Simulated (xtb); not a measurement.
## Run report: C2H7OSi, molecular dynamics

System: C2H7OSi, multiplicity 2, SMILES [CH2]O[SiH2]C.
Method: GFN2-xTB (xtb 6.7.1).

The geometry was optimised with GFN2-xTB.

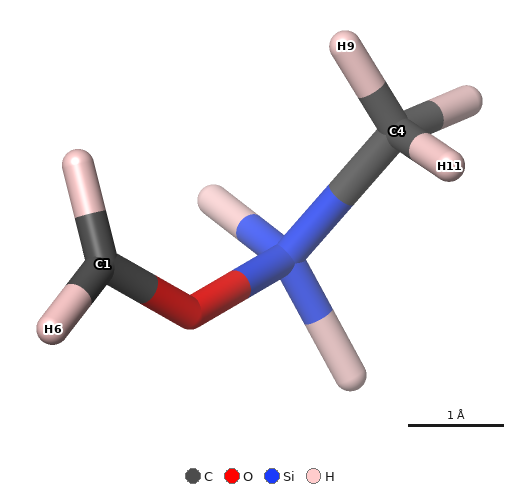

Figure 1. The starting structure (stick view, seen at a tilt; atoms are numbered from 1 in the order of the input). Bond lengths as drawn: C–H 1.07 to 1.09 Å, C–O 1.33 Å, C–Si 1.90 Å, H–Si 1.46 to 1.47 Å and O–Si 1.63 Å.

### The input (input.xyz)
```
11
C2H7OSi
C     -0.966167     1.837397     0.390513
O     -0.040258     1.021016     0.892397
Si     0.300792    -0.570543     0.747188
C      0.630512    -1.075830    -1.056991
H     -1.759088     1.458970    -0.225265
H     -0.931266     2.859437     0.711589
H      1.485902    -0.611417     1.591285
H     -0.820757    -1.375969     1.249557
H     -0.260138    -0.971017    -1.673013
H      0.951854    -2.110705    -1.123425
H      1.408604    -0.461349    -1.503826
```

### File xtb.inp
```
$md
   temp=200
   time=0.2
   step=2
   dump=20
   hmass=1
   shake=0
   nvt=false
$end
```

Machine: 1 thread of Intel Xeon @ 2.70GHz, 189 GiB of memory available, shared host.

Command:
```bash
xtb input.xyz --md --input xtb.inp -u 1 --parallel 1 > xtb.out 2> xtb.err
```

### The program's output
```
* xtb version 6.7.1
   ID    Z sym.   atoms
    1    6 C      1, 4
    2    8 O      2
    3   14 Si     3
    4    1 H      5-11

           -------------------------------------------------
          |                Calculation Setup                |
           -------------------------------------------------

          program call               : xtb input.xyz --md --input xtb.inp -u 1 --parallel 1
          coordinate file            : input.xyz
          omp threads                :                     1

           -------------------------------------------------
          |                 G F N 2 - x T B                 |
           -------------------------------------------------

      * Hamiltonian:
        H0-scaling (s, p, d)           1.850000    2.230000    2.230000
        zeta-weighting                 0.500000
      * Dispersion:
        s8                             2.700000
        a1                             0.520000
        a2                             5.000000
        s9                             5.000000
      * Repulsion:
        kExp                           1.500000    1.000000
        rExp                           1.000000
      * Coulomb:
        alpha                          2.000000
        third order                    shell-resolved
        anisotropic                    true
        a3                             3.000000
        a5                             4.000000
        cn-shift                       1.200000
        cn-exp                         4.000000
        max-rad                        5.000000

          ...................................................
          :                      SETUP                      :
          :.................................................:
          :  # basis functions                  29          :
          :  # atomic orbitals                  28          :
          :  # shells                           16          :
          :  # electrons                        25          :
          :  max. iterations                   250          :
          :  Hamiltonian                  GFN2-xTB          :
          :  restarted?                      false          :
          :  GBSA solvation                  false          :
          :  PC potential                    false          :
          :  electronic temp.          300.0000000     K    :
          :  accuracy                    1.0000000          :
          :  -> integral cutoff          0.2500000E+02      :
          :  -> integral neglect         0.1000000E-07      :
          :  -> SCF convergence          0.1000000E-05 Eh   :
          :  -> wf. convergence          0.1000000E-03 e    :
          :  Broyden damping             0.4000000          :
          :  net charge                          0          :
          :  unpaired electrons                  1          :
          ...................................................

 iter      E             dE          RMSdq      gap      omega  full diag
   1    -13.6850798 -0.136851E+02  0.583E+00    3.72       0.0  T
   2    -13.7475415 -0.624617E-01  0.322E+00    2.97       1.0  T
   3    -13.7489513 -0.140978E-02  0.216E+00    3.80       1.0  T
   4    -13.7520897 -0.313846E-02  0.900E-01    3.42       1.0  T
   5    -13.7521101 -0.203737E-04  0.367E-01    3.54       1.0  T
   6    -13.7525849 -0.474774E-03  0.117E-01    3.44       1.0  T
   7    -13.7525863 -0.146652E-05  0.273E-02    3.43       1.1  T
   8    -13.7525868 -0.453267E-06  0.141E-02    3.43       2.1  T
   9    -13.7525870 -0.159905E-06  0.530E-03    3.43       5.7  T
  10    -13.7525870 -0.660999E-08  0.188E-03    3.43      16.0  T
  11    -13.7525870 -0.641282E-08  0.944E-04    3.43      31.9  T
  12    -13.7525870  0.157918E-11  0.415E-04    3.43      72.7  T

   *** convergence criteria satisfied after 12 iterations ***

         #    Occupation            Energy/Eh            Energy/eV
      -------------------------------------------------------------
         1        2.0000           -0.7647950             -20.8111
       ...           ...                  ...                  ...
         7        2.0000           -0.5122762             -13.9397
         8        2.0000           -0.4675791             -12.7235
         9        2.0000           -0.4656256             -12.6703
        10        2.0000           -0.4393346             -11.9549
        11        2.0000           -0.4192208             -11.4076
        12        2.0000           -0.4059174             -11.0456
        13        1.0000           -0.2938276              -7.9955 (HOMO)
        14                         -0.1677405              -4.5645 (LUMO)
        15                         -0.1486718              -4.0456
        16                         -0.1355956              -3.6897
        17                         -0.0274913              -0.7481
        18                          0.0045046               0.1226
       ...                                ...                  ...
        28                          0.7875724              21.4309
      -------------------------------------------------------------
                  HL-Gap            0.1260871 Eh            3.4310 eV
             Fermi-level           -0.2903282 Eh           -7.9002 eV

 SCC (total)                   0 d,  0 h,  0 min,  0.009 sec
 SCC setup                      ...        0 min,  0.000 sec (  1.364%)
 Dispersion                     ...        0 min,  0.000 sec (  0.837%)
 classical contributions        ...        0 min,  0.000 sec (  0.298%)
 integral evaluation            ...        0 min,  0.001 sec ( 15.088%)
 iterations                     ...        0 min,  0.004 sec ( 48.750%)
 molecular gradient             ...        0 min,  0.003 sec ( 31.137%)
 printout                       ...        0 min,  0.000 sec (  2.359%)

         :::::::::::::::::::::::::::::::::::::::::::::::::::::
         ::                     SUMMARY                     ::
         :::::::::::::::::::::::::::::::::::::::::::::::::::::
         :: total energy             -13.605761066972 Eh    ::
         :: gradient norm              0.000093156515 Eh/a0 ::
         :: HOMO-LUMO gap              3.431004024101 eV    ::
         ::.................................................::
         :: SCC energy               -13.752580549846 Eh    ::
         :: -> isotropic ES            0.027323792381 Eh    ::
         :: -> anisotropic ES          0.003849375233 Eh    ::
         :: -> anisotropic XC          0.004352447018 Eh    ::
         :: -> dispersion             -0.005425727360 Eh    ::
         :: repulsion energy           0.146819482874 Eh    ::
         :: add. restraining           0.000000000000 Eh    ::
         :: total charge               0.000000000000 e     ::
         :::::::::::::::::::::::::::::::::::::::::::::::::::::

           -------------------------------------------------
          |                Property Printout                |
           -------------------------------------------------

    * Orbital Energies and Occupations

         #    Occupation            Energy/Eh            Energy/eV
      -------------------------------------------------------------
         1        2.0000           -0.7647950             -20.8111
         2        2.0000           -0.6775763             -18.4378
         3        2.0000           -0.5911345             -16.0856
         4        2.0000           -0.5616368             -15.2829
         5        2.0000           -0.5307191             -14.4416
         6        2.0000           -0.5190557             -14.1242
         7        2.0000           -0.5122762             -13.9397
         8        2.0000           -0.4675791             -12.7235
         9        2.0000           -0.4656256             -12.6703
        10        2.0000           -0.4393346             -11.9549
        11        2.0000           -0.4192208             -11.4076
        12        2.0000           -0.4059174             -11.0456
        13        1.0000           -0.2938276              -7.9955 (HOMO)
        14                         -0.1677405              -4.5645 (LUMO)
        15                         -0.1486718              -4.0456
        16                         -0.1355956              -3.6897
        17                         -0.0274913              -0.7481
        18                          0.0045046               0.1226
        19                          0.1253848               3.4119
        20                          0.1719480               4.6789
        21                          0.2233516               6.0777
        22                          0.2310258               6.2865
        23                          0.2353036               6.4029
        24                          0.3167014               8.6179
       ...                                ...                  ...
        28                          0.7875724              21.4309
      -------------------------------------------------------------
                  HL-Gap            0.1260871 Eh            3.4310 eV
             Fermi-level           -0.2903282 Eh           -7.9002 eV

     #   Z          covCN         q      C6AA      α(0)
     1   6 C        2.757     0.000    28.007     8.666
     2   8 O        1.624    -0.295    18.944     5.875
     3  14 Si       3.531     0.502    99.502    19.244
     4   6 C        3.649    -0.201    24.840     7.160
     5   1 H        0.926     0.022     2.703     2.571
     6   1 H        0.926     0.043     2.409     2.427
     7   1 H        0.920    -0.080     4.909     3.465
     8   1 H        0.917    -0.082     4.987     3.493
     9   1 H        0.925     0.033     2.544     2.494
    10   1 H        0.925     0.024     2.673     2.557
    11   1 H        0.925     0.035     2.521     2.483

 Mol. C6AA /au·bohr⁶  :       1351.871975
 Mol. C8AA /au·bohr⁸  :      40241.636092
 Mol. α(0) /au        :         60.434093

Wiberg/Mayer (AO) data.
largest (>0.10) Wiberg bond orders for each atom

 ---------------------------------------------------------------------------
     #   Z sym  total        # sym  WBO       # sym  WBO       # sym  WBO
 ---------------------------------------------------------------------------
     1   6 C    3.300 --     2 O    1.248     5 H    0.982     6 H    0.976
     2   8 O    2.424 --     1 C    1.248     3 Si   1.064
     3  14 Si   3.852 --     2 O    1.064     4 C    0.909     7 H    0.885
                             8 H    0.883
     4   6 C    3.979 --    10 H    0.994    11 H    0.984     9 H    0.984
                             3 Si   0.909
     5   1 H    1.000 --     1 C    0.982
     6   1 H    0.998 --     1 C    0.976
     7   1 H    0.994 --     3 Si   0.885
     8   1 H    0.993 --     3 Si   0.883
     9   1 H    0.999 --     4 C    0.984
    10   1 H    0.999 --     4 C    0.994
    11   1 H    0.999 --     4 C    0.984
 ---------------------------------------------------------------------------

Topologies differ in total number of bonds
Writing topology from bond orders to xtbtopo.mol

molecular dipole:
                 x           y           z       tot (Debye)
 q only:       -0.058      -0.289      -0.029
   full:       -0.151      -0.215      -0.314       1.041
molecular quadrupole (traceless):
                xx          xy          yy          xz          yz          zz
 q only:        0.300      -1.027       0.567       0.258      -1.483      -0.867
  q+dip:        1.104       0.324      -0.151       0.029      -0.087      -0.953
   full:        0.641      -1.196       0.472      -0.175      -0.493      -1.113

           -------------------------------------------------
          | TOTAL ENERGY              -13.605761066972 Eh   |
          | GRADIENT NORM               0.000093156515 Eh/α |
          | HOMO-LUMO GAP               3.431004024101 eV   |
           -------------------------------------------------
           -------------------------------------------------
          |               Molecular Dynamics                |
           -------------------------------------------------
 trajectories on xtb.trj or xtb.trj.<n>

 MD time /ps        :    0.20
 dt /fs             :    2.00
 SCC accuracy       :    2.00
 temperature /K     :  200.00
 max steps          :   100
 block length (av.) :  2500
 dumpstep(trj) /fs  :   20.00    10
 dumpstep(coords)/fs: 1000.00   500
 H atoms mass (amu) :     1
 # deg. of freedom  :    33
 SHAKE off
         time (ps)    <Epot>      Ekin   <T>   T     Etot       error
      0    0.00      0.00000   0.0608    0.    0.   -13.54496    0.0000
 average properties
 Epot               :  -13.440189629217615
 Epot (accurate SCC):  -13.572901293843559
 Ekin               :   3.4355397843342544E-002
 Etot               :  -13.405834231374271
 T                  :   657.49011100491362
 normal exit of md()

------------------------------------------------------------------------
------------------------------------------------------------------------
 total:
 *  cpu-time:     0 d,  0 h,  0 min,  0.744 sec
 * ratio c/w:     1.000 speedup
 SCF:
 *  cpu-time:     0 d,  0 h,  0 min,  0.009 sec
 * ratio c/w:     1.000 speedup
 MD:
 *  cpu-time:     0 d,  0 h,  0 min,  0.720 sec
 * ratio c/w:     1.000 speedup
```

### Trajectory as extended XYZ (Å, eV, eV/Å), 10 frames, from step=0 to step=9
```
11
Properties=species:S:1:pos:R:3 step=0 time_fs=0.0 energy=-370.23162
C    -0.9662    1.8374    0.3905
O    -0.0403    1.0210    0.8924
Si    0.3008   -0.5705    0.7472
C     0.6305   -1.0758   -1.0570
H    -1.7591    1.4590   -0.2253
H    -0.9313    2.8594    0.7116
H     1.4859   -0.6114    1.5913
H    -0.8208   -1.3760    1.2496
H    -0.2601   -0.9710   -1.6730
H     0.9518   -2.1107   -1.1234
H     1.4086   -0.4613   -1.5038
11
Properties=species:S:1:pos:R:3 step=1 time_fs=20.0 energy=-369.77835
C    -0.9555    1.8851    0.3845
O    -0.1948    0.9829    1.0035
Si    0.3774   -0.5462    0.7395
C     0.6486   -1.1373   -1.1196
H    -1.8718    1.5025   -0.0825
H    -0.4361    2.7359   -0.0101
H     1.5675   -0.3980    1.5619
H    -0.6723   -1.3804    1.1157
H     0.1191   -0.3286   -1.7815
H     0.1866   -2.0783   -1.2290
H     1.6761   -1.1588   -1.4160
11
Properties=species:S:1:pos:R:3 step=2 time_fs=40.0 energy=-369.26981
C    -0.9391    1.8994    0.3493
O    -0.2871    0.9391    1.0204
Si    0.4195   -0.5306    0.7025
C     0.6132   -1.0955   -1.0676
H    -2.0768    1.7354    0.2073
H    -0.3614    2.5444   -0.2432
H     1.8941   -0.5914    1.4780
H    -0.3940   -1.6254    1.5409
H     0.9168   -0.2444   -1.8542
H    -0.2901   -1.5477   -1.3606
H     1.4046   -1.7894   -1.0430
11
Properties=species:S:1:pos:R:3 step=3 time_fs=60.0 energy=-369.40179
C    -0.9170    1.8560    0.3181
O    -0.3748    0.8475    0.9392
Si    0.4632   -0.5194    0.7698
C     0.5846   -1.0795   -1.0869
H    -1.9854    2.2439    0.7858
H    -0.3123    2.4808   -0.2798
H     1.8353    0.0591    1.0217
H    -0.3641   -1.4161    1.6558
H     1.5876   -0.5625   -1.5046
H    -0.2202   -0.7467   -1.6694
H     0.8057   -2.0954   -1.2693
11
Properties=species:S:1:pos:R:3 step=4 time_fs=80.0 energy=-369.24424
C    -0.9419    1.9087    0.2995
O    -0.5490    0.7580    0.8836
Si    0.5618   -0.5141    0.7688
C     0.5754   -1.0141   -1.0330
H    -1.4564    2.7311    1.0574
H    -0.3751    2.3010   -0.4939
H     1.7769   -0.3186    1.2999
H     0.1220   -1.4563    1.7208
H     1.5752   -1.3468   -1.5321
H     0.1679   -0.2134   -1.6081
H    -0.0343   -1.8702   -1.2101
11
Properties=species:S:1:pos:R:3 step=5 time_fs=100.0 energy=-369.18964
C    -0.7881    1.8277    0.3505
O    -0.6487    0.6111    0.8547
Si    0.5799   -0.4128    0.7863
C     0.5505   -0.9887   -1.0481
H    -1.1843    2.7474    1.0844
H    -0.7884    2.0071   -0.6639
H     1.9881    0.2626    1.0963
H    -0.3009   -1.5196    1.5972
H     1.1266   -1.9468   -1.1978
H     0.9151   -0.2788   -1.7881
H    -0.4433   -1.2722   -1.3538
11
Properties=species:S:1:pos:R:3 step=6 time_fs=120.0 energy=-369.17855
C    -0.7133    1.8209    0.3424
O    -0.7664    0.6046    0.9338
Si    0.5709   -0.4135    0.7298
C     0.5925   -1.0189   -1.0406
H    -1.1161    2.7862    1.0548
H    -1.0180    1.8930   -0.6200
H     1.8123    0.5588    1.1467
H     0.5579   -1.3829    1.8091
H     0.4791   -2.0769   -1.1501
H     1.5396   -0.7219   -1.5384
H    -0.2086   -0.4895   -1.6007
11
Properties=species:S:1:pos:R:3 step=7 time_fs=140.0 energy=-369.48030
C    -0.8317    1.7840    0.3704
O    -0.7294    0.6100    1.0011
Si    0.5617   -0.3571    0.7225
C     0.6417   -1.0688   -1.0940
H    -0.8737    2.7233    1.0473
H    -0.7566    1.8258   -0.6120
H     1.6786    0.4551    0.7144
H     0.4166   -1.4483    1.6761
H    -0.0953   -1.7632   -1.1799
H     1.6239   -1.5918   -1.2577
H     0.5498   -0.2612   -1.8545
11
Properties=species:S:1:pos:R:3 step=8 time_fs=160.0 energy=-369.33947
C    -1.0258    1.7783    0.3966
O    -0.6464    0.6731    1.0461
Si    0.5985   -0.3618    0.6436
C     0.6555   -1.1110   -1.0593
H    -1.1515    2.6408    1.0880
H    -0.5754    1.9122   -0.4696
H     1.8511    0.3344    1.0346
H    -0.0089   -1.3962    1.7546
H    -0.2546   -1.1793   -1.4615
H     1.0853   -2.1607   -0.9860
H     1.4006   -0.5157   -1.6611
11
Properties=species:S:1:pos:R:3 step=9 time_fs=180.0 energy=-369.64271
C    -1.1496    1.8397    0.4478
O    -0.5161    0.7591    0.9796
Si    0.5934   -0.3969    0.7018
C     0.6800   -1.1502   -1.1120
H    -1.9947    2.1513    0.9745
H    -0.8724    2.1768   -0.4540
H     2.0893    0.1730    1.0674
H     0.3662   -1.4763    1.5787
H     0.0395   -0.6277   -1.7710
H     0.2556   -2.2078   -1.1091
H     1.7142   -1.2087   -1.5380
```

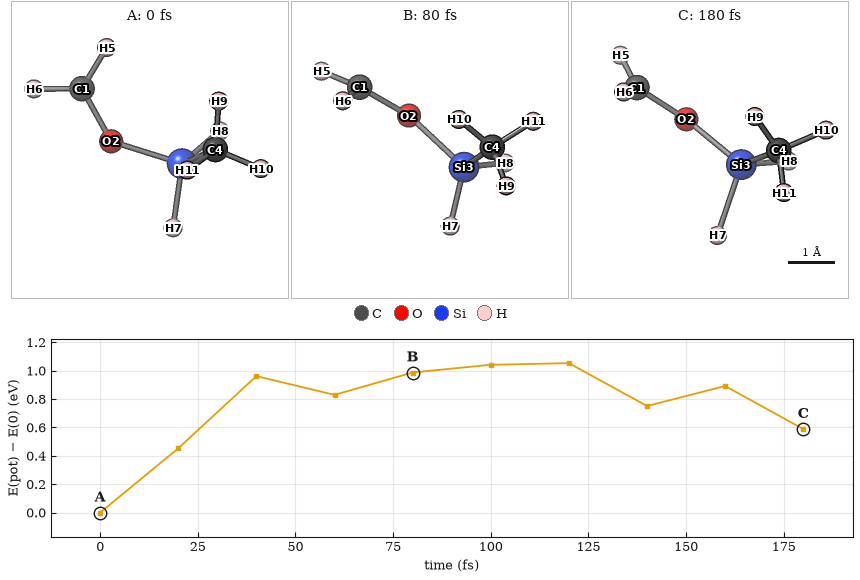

Figure 2. Frames of the molecular dynamics (ball-and-stick, seen at a tilt) above the curves, on which the letters mark them. The trajectory kept here has 10 frames over 180 fs. The potential energy ends 0.589 eV above its first value. After an unweighted best fit of the last frame on the first, the root-mean-square displacement is 0.77 Å, and H5 has moved furthest (1.31 Å).

### Results in brief

```csv
quantity,value
outcome,finished
trajectory,"10 frames kept, 180 fs"
electrons treated,25
potential energy (first step),−13.605761 hartree
dispersion energy (first step),−0.005426 hartree
basis functions (first step),29
wall time,0.78 s
peak memory,0.071 GiB
```

### Remarks

Settings chosen away from the usual ones: method = gfn2-xtb; task = md; geo = {"prev": "A"}; x = {"md_temperature": 200, "md_time": 0.2, "time_step": 2, "md_dump": 20, "hydrogen_mass": 1, "shake": 0, "nvt": "false"}. These settings are looser than, or depart from, a standard set-up, so the numbers are not reference values for this system. The record of the run, not the program, notes: no spin polarisation: high-spin states lie too high. So short a trajectory is not equilibrated.
